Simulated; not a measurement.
**Band-structure calculation of MoTe₂**

The run: band-structure calculation of MoTe₂ (12 atoms in the cell). Method and program: DFT PBE+D3(BJ), scalar-relativistic, plane waves, PAW, no spin polarisation.

Figures and captions count atoms from 1; the log counts them from 0 in places.

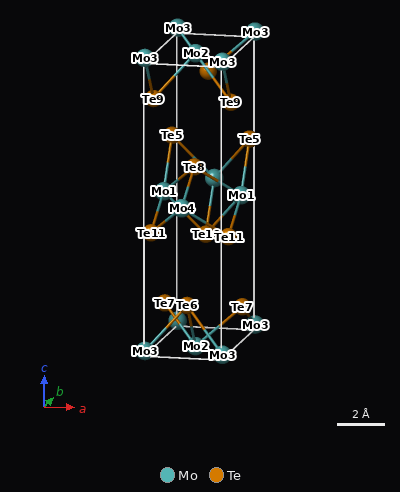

Fig. 1: The structure (ball-and-stick view of the cell of the calculation, seen slightly off an axis; atoms are numbered from 1 in the order of the input).

Input file
```yaml
crystal:
  lattice:
    - [3.4514584706, 0.0, 0.0]
    - [0.0, 6.3134186652, 0.0]
    - [0.0, 0.0, 13.0233279295]
  atoms:
    - { symbol: Mo, position: [0.0, 0.6059602281, 0.500373338] }
    - { symbol: Mo, position: [0.5, 0.3940397719, 0.000373338] }
    - { symbol: Mo, position: [0.0, 0.0307759957, 0.014845688] }
    - { symbol: Mo, position: [0.5, 0.9692240043, 0.514845688] }
    - { symbol: Te, position: [0.0, 0.8613446129, 0.6654720715] }
    - { symbol: Te, position: [0.5, 0.1386553871, 0.1654720715] }
    - { symbol: Te, position: [0.0, 0.6414234882, 0.11574485] }
    - { symbol: Te, position: [0.5, 0.3585765118, 0.61574485] }
    - { symbol: Te, position: [0.0, 0.2911473424, 0.8498796246] }
    - { symbol: Te, position: [0.5, 0.7088526576, 0.3498796246] }
    - { symbol: Te, position: [0.0, 0.217063244, 0.3988844278] }
    - { symbol: Te, position: [0.5, 0.782936756, 0.8988844278] }
basis:
  ecutwfc: 420
kpoints:
  mp_grid: { grid: [10, 6, 4] }
  band_path:
    path:
      - [[0.0, 0.0, 0.0], [0.5, 0.0, 0.0], [0.5, 0.5, 0.0], [0.0, 0.5, 0.0], [0.0, 0.0, 0.0], [0.0, 0.0, 0.5], [0.5, 0.0, 0.5], [0.5, 0.5, 0.5], [0.0, 0.5, 0.5], [0.0, 0.0, 0.5]]
      - [[0.5, 0.0, 0.0], [0.5, 0.0, 0.5]]
      - [[0.0, 0.5, 0.0], [0.0, 0.5, 0.5]]
      - [[0.5, 0.5, 0.0], [0.5, 0.5, 0.5]]
    npoints: 12
hamiltonian:
  xc: pbe
  dispersion: d3bj
scf:
  occupations: { method: fermi_dirac, width: 0.1 }
  n_extra_bands: 6
output:
  forces: true
  stress: true
  eigenvalues: true
```

Run as:
```bash
dft run input.yaml --threads 8 --pin off --max-ram 22528MiB --backend cpu --events-out ev --progress --plain --runs-dir out
```

The program's output
```
scf.n_extra_bands = 6 over 92 filled bands (N_el = 184.0): the run solves 98 bands
Engine: dft, x86_64-unknown-linux-gnu
Pseudopotentials: kind: paw
Pseudopotential: Mo, paw, valence charge 14, recommended cutoff 420 eV (normal), Mo.paw
Pseudopotential: Te, paw, valence charge 16, recommended cutoff 420 eV (normal), Te.paw
Functional definition: PBE
  parameter kappa = 0.804
  parameter beta = 0.06672455060314922
  exchange = pbe_x(kappa = kappa, mu = beta*pi^2/3)
  correlation = pbe_c(beta = beta)
Crystal: 12 atoms, lattice volume = 283.785 Å³
Basis set: ecut = 420 eV, 5541 PW (Γ), exchange–correlation on 48×90×180 points (8 copies of the dense FFT grid, shifted against one another)
Bands: 98, of which v1, the nominal top of the filled ones, is band 92 counted from 1 (91 counted from 0)
Symmetry: 4 space group operations
Space group: Pmn21 (ITA 31), of the structure as read, at distance tolerance 6.6e-5 Å
k-points: 72 of 240 (time reversal used)
Non-local potential: Mo, projectors of the file, l = 0: 3, l = 1: 2, l = 2: 2, l = 3: 1
Non-local potential: Te, projectors of the file, l = 0: 2, l = 1: 2, l = 2: 2, l = 3: 2
PAW form: soft (Blöchl's): semilocal exchange-correlation on the pseudo side does not see the compensation charge
PAW one-centre angular grid: Mo, 590 points (default); XC on 64 Gauss nodes
PAW one-centre angular grid: Te, 590 points (default); XC on 64 Gauss nodes
Initial density: superposition of atomic densities (neutral atoms: chi_scale 0, normalization atom), corrected by the library's trained network
Initial wavefunctions: pseudopotential atomic-orbital guess
Functional: x = pbe(κ = 0.804, μ = 0.2195149727645171), c = pbe(β = 0.06672455060314922)
SCF iter   1: F=—  HF=-75673.051515 eV  |F-HF|=—  |Δ(HF+E_count)|=         —  Δρ=3.94e-3  dr2=1.61e-2  ethr=1.77e-3  ⟨swp⟩=6.0  Hψ=26759  notcnv=0
preconditioner: auto → Kerker (q_TF=auto, 2.538 Å⁻¹)  [metal: Δε(μ)=0.016 eV  Ē_g=5.858 eV  σ=0.100 eV  W_gap=0.04  n_scr=84 (ndim 8)  ℏωp=18.7 eV  f_vac=0.005  D(μ)=4.35/eV (n_scr^D=16)]
SCF iter   2: F=—  HF=-75673.060479 eV  |F-HF|=—  |Δ(HF+E_count)|=   8.96e-3  Δρ=2.31e-3  dr2=5.51e-3  ethr=8.75e-6  ⟨swp⟩=2.0  Hψ=11522  notcnv=0
SCF iter   3: F=—  HF=-75673.065155 eV  |F-HF|=—  |Δ(HF+E_count)|=   4.68e-3  Δρ=2.86e-4  dr2=2.94e-4  ethr=2.99e-6  ⟨swp⟩=2.0  Hψ=9091  notcnv=0
SCF iter   4: F=—  HF=-75673.065214 eV  |F-HF|=—  |Δ(HF+E_count)|=   5.88e-5  Δρ=1.07e-4  dr2=4.48e-5  ethr=1.60e-7  ⟨swp⟩=2.0  Hψ=9531  notcnv=0
SCF iter   5: F=—  HF=-75673.065176 eV  |F-HF|=—  |Δ(HF+E_count)|=   3.78e-5  Δρ=2.91e-5  dr2=6.56e-6  ethr=2.44e-8  ⟨swp⟩=2.0  Hψ=9692  notcnv=0
SCF iter   6: F=—  HF=-75673.065177 eV  |F-HF|=—  |Δ(HF+E_count)|=   1.06e-6  Δρ=1.14e-5  dr2=1.33e-6  ethr=3.57e-9  ⟨swp⟩=2.0  Hψ=9219  notcnv=0
SCF iter   7: F=—  HF=-75673.065177 eV  |F-HF|=—  |Δ(HF+E_count)|=   6.58e-9  Δρ=4.34e-6  dr2=1.62e-7  ethr=7.25e-10  ⟨swp⟩=2.0  Hψ=9106  notcnv=0
SCF iter   8: F=-75673.065177 eV  HF=-75673.065177 eV  |F-HF|=7.26e-9  |Δ(HF+E_count)|=   1.31e-8  Δρ=1.55e-6  dr2=1.77e-8  ethr=5.43e-11  ⟨swp⟩=5.0  Hψ=26875  notcnv=0
SCF 1 converged in 8 iterations: F = -75673.065177 eV  dr2 = 1.77e-8
  greatest PAW one-centre occupation: 0.998 electrons in one spin orbital (limit 2), on the Mo atom at site 0 (counted from 0), in its partial waves of l = 0
NSCF: frozen V_eff on 148 k-points
SCF converged after 8 iterations
Free energy (F): -75673.065177 eV
Harris-Foulkes:  -75673.065177 eV  (|F-HF|=7.26e-9)
Internal energy: -75672.920892 eV  (E = F + TS)
E sigma→0 (E₀):  -75672.993035 eV
Entropy (-TS):   -0.144285 eV (-12.024 meV/atom)
Fermi energy:    13.818266 eV
--- Per-component energies (eV) ---
  E_band       = -2116.178498
  E_kinetic    = 3225.548300
  E_local      = -13428.372088  (includes V_loc(G=0)·N_el)
  E_nonlocal   = -1905.825225
  E_hartree    = 7685.856029
  E_xc         = -1735.256672
  E_vxc        = -1758.974590  (∫ρ·V_xc dr)
  E_paw        = -50107.594985  (= ΣΔE_a)
  E_vpaw       = -3620.257615  (= ΣTr[D̂ρ^β])
  E_aug_tail   = -0.001258  (compensation charges beyond the density's cutoff)
  E_ewald      = -19400.476726
  E_disp       = -6.798267  (pairwise vdW)
  E_smearing   = -0.144285  (= −TS)
  E_closure    = 0.000000  (closes the sum)
  Σ components = -75673.065177   (vs F -75673.065177, Δ=0.00e0)
--- Forces (eV/Å), atoms counted from 1 ---
  atom   1  Mo     0.00000000    -0.00112143     0.00032077
  atom   2  Mo     0.00000000     0.00112143     0.00032077
  atom   3  Mo     0.00000000    -0.00113071    -0.00023342
  atom   4  Mo     0.00000000     0.00113071    -0.00023342
  atom   5  Te     0.00000000    -0.00023957     0.00021115
  atom   6  Te     0.00000000     0.00023957     0.00021115
  atom   7  Te     0.00000000     0.00026796     0.00017500
  atom   8  Te     0.00000000    -0.00026796     0.00017500
  atom   9  Te     0.00000000     0.00008778    -0.00033182
  atom  10  Te     0.00000000    -0.00008778    -0.00033182
  atom  11  Te     0.00000000    -0.00001960    -0.00014437
  atom  12  Te     0.00000000     0.00001960    -0.00014437
  max |Σ_I F_I| component: 5.37e-6 eV/Å
--- Stress (GPa, compression-positive) ---
        1.503809      -0.000000       0.000000
       -0.000000       1.501045       0.000000
        0.000000       0.000000       1.502540
  P = ⅓ Tr σ = 1.5025 GPa (15.025 kbar)
--- Band table (eV; the first three rows and the last of 72) ---
  k-point 0: bands = ["-47.2860", "-47.2860", "-47.2235", "-47.2235", "-23.3677", "-23.3666", "-23.3574", "-23.3560", "-23.3495", "-23.3481", "-23.3398", "-23.3387", "-23.3296", "-23.3289", "-23.3193", "-23.3164", "-23.3099", "-23.3095", "-23.3077", "-23.3072", "-23.3036", "-23.3035", "-23.3022", "-23.3009", "-23.2970", "-23.2951", "-23.2923", "-23.2901", "-23.2868", "-23.2863", "-23.2856", "-23.2836", "-23.2670", "-23.2667", "-23.2565", "-23.2565", "-23.2372", "-23.2367", "-23.2284", "-23.2284", "-23.2216", "-23.2209", "-23.2165", "-23.2161", "-21.5529", "-21.5529", "-21.4418", "-21.4418", "-21.4402", "-21.4400", "-21.2880", "-21.2878", "-21.2717", "-21.2716", "-21.1249", "-21.1248", "0.1865", "0.7802", "1.0712", "2.0144", "2.1314", "2.3757", "2.5124", "2.8409", "7.4708", "7.5995", "8.0150", "8.3181", "8.9128", "9.2695", "9.3863", "9.5746", "9.9477", "11.0600", "11.0610", "11.1557", "11.2134", "11.2498", "11.5646", "11.6358", "11.7173", "11.9317", "12.3260", "12.4692", "12.7440", "12.9038", "13.1399", "13.3130", "13.4834", "13.5306", "13.9326", "14.2075", "14.2812", "14.4589", "14.5738", "14.7490", "14.8756", "15.6499"]
  k-point 1: bands = ["-47.2860", "-47.2860", "-47.2235", "-47.2235", "-23.3675", "-23.3668", "-23.3572", "-23.3562", "-23.3493", "-23.3483", "-23.3397", "-23.3388", "-23.3295", "-23.3290", "-23.3189", "-23.3169", "-23.3099", "-23.3096", "-23.3077", "-23.3073", "-23.3036", "-23.3035", "-23.3019", "-23.3010", "-23.2967", "-23.2953", "-23.2919", "-23.2904", "-23.2867", "-23.2863", "-23.2853", "-23.2839", "-23.2669", "-23.2667", "-23.2565", "-23.2565", "-23.2371", "-23.2367", "-23.2284", "-23.2284", "-23.2215", "-23.2210", "-23.2164", "-23.2162", "-21.5529", "-21.5529", "-21.4418", "-21.4418", "-21.4401", "-21.4401", "-21.2880", "-21.2878", "-21.2717", "-21.2716", "-21.1249", "-21.1249", "0.2340", "0.5899", "1.3132", "1.9448", "2.1326", "2.2177", "2.6510", "2.8243", "7.5317", "7.7385", "7.8802", "8.4241", "8.7703", "8.8335", "9.4708", "9.7939", "10.1590", "11.0826", "11.1655", "11.1817", "11.1971", "11.1984", "11.2251", "11.7906", "11.7926", "11.8708", "12.3273", "12.4179", "12.7828", "12.9570", "13.1111", "13.1221", "13.5611", "13.7462", "13.8416", "14.2246", "14.2800", "14.3588", "14.6029", "14.7270", "15.0280", "15.6357"]
  k-point 2: bands = ["-47.2860", "-47.2860", "-47.2235", "-47.2235", "-23.3672", "-23.3672", "-23.3567", "-23.3567", "-23.3488", "-23.3488", "-23.3392", "-23.3392", "-23.3293", "-23.3293", "-23.3180", "-23.3180", "-23.3098", "-23.3098", "-23.3075", "-23.3075", "-23.3036", "-23.3036", "-23.3013", "-23.3013", "-23.2961", "-23.2961", "-23.2911", "-23.2911", "-23.2865", "-23.2865", "-23.2846", "-23.2846", "-23.2668", "-23.2668", "-23.2565", "-23.2565", "-23.2369", "-23.2369", "-23.2284", "-23.2284", "-23.2213", "-23.2213", "-23.2163", "-23.2163", "-21.5529", "-21.5529", "-21.4418", "-21.4418", "-21.4401", "-21.4401", "-21.2879", "-21.2879", "-21.2716", "-21.2716", "-21.1249", "-21.1249", "0.3730", "0.3730", "1.6674", "1.6674", "2.1436", "2.1436", "2.7669", "2.7669", "7.6817", "7.6817", "8.1328", "8.1328", "8.6756", "8.6756", "9.6413", "9.6413", "10.7131", "10.7131", "11.1404", "11.1404", "11.1905", "11.1905", "11.4756", "11.4756", "11.9169", "11.9169", "12.3452", "12.3452", "12.9073", "12.9073", "13.0582", "13.0582", "13.6709", "13.6709", "14.0782", "14.0782", "14.2871", "14.2871", "14.6685", "14.6685", "15.3089", "15.3089"]
  k-point 71: bands = ["-47.2510", "-47.2510", "-47.2463", "-47.2463", "-23.3724", "-23.3724", "-23.3553", "-23.3553", "-23.3385", "-23.3385", "-23.3371", "-23.3371", "-23.3228", "-23.3228", "-23.3211", "-23.3211", "-23.3131", "-23.3131", "-23.3083", "-23.3083", "-23.3011", "-23.3011", "-23.2999", "-23.2999", "-23.2926", "-23.2926", "-23.2856", "-23.2856", "-23.2799", "-23.2799", "-23.2762", "-23.2762", "-23.2688", "-23.2688", "-23.2680", "-23.2680", "-23.2314", "-23.2314", "-23.2311", "-23.2311", "-23.2179", "-23.2179", "-23.2172", "-23.2172", "-21.5848", "-21.5848", "-21.5739", "-21.5739", "-21.3635", "-21.3635", "-21.3567", "-21.3567", "-21.1851", "-21.1851", "-21.1842", "-21.1842", "2.5162", "2.5162", "2.6545", "2.6545", "2.8985", "2.8985", "2.9598", "2.9598", "7.5487", "7.5487", "7.6159", "7.6159", "8.5226", "8.5226", "8.6584", "8.6584", "9.9360", "9.9360", "10.1706", "10.1706", "10.9353", "10.9353", "10.9965", "10.9965", "11.3849", "11.3849", "11.4706", "11.4706", "11.7525", "11.7525", "11.9159", "11.9159", "12.6215", "12.6215", "12.7285", "12.7285", "14.7427", "14.7427", "14.8742", "14.8742", "15.3551", "15.3551"]
```

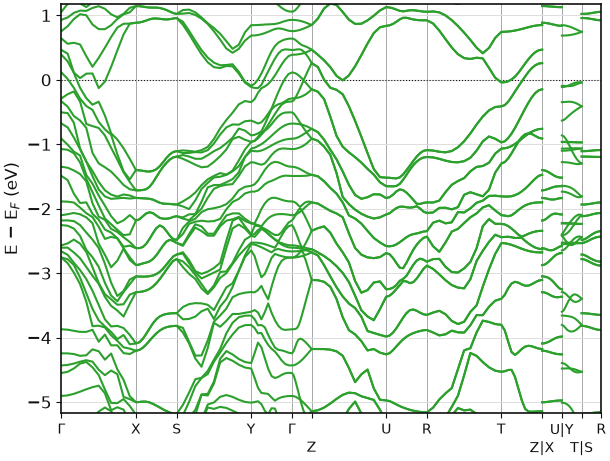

Fig. 2: Band structure along Γ–X–S–Y–Γ–Z–U–R–T–Z|X–U|Y–T|S–R, with energies from the Fermi level. Bands cross the Fermi level: a metal at this level of theory.

Results in brief

```csv
quantity,value
outcome,converged
space group (tolerance 0.01 Å),Pmn2₁ (31)
electrons treated,184
free energy,−75673.0652 eV
Fermi energy,13.818 eV
gap on the k-point mesh,none (metallic)
pressure,1.50 GPa
largest force (length of the vector),0.001 eV/Å
hardware,"8 threads of Intel Xeon (Granite Rapids), 32 GiB of memory available, shared host"
wall time,28 s (CPU time 3.6 min)
peak memory,3.1 GiB
```

Remarks

Results for this metal are sensitive to the k-point mesh.
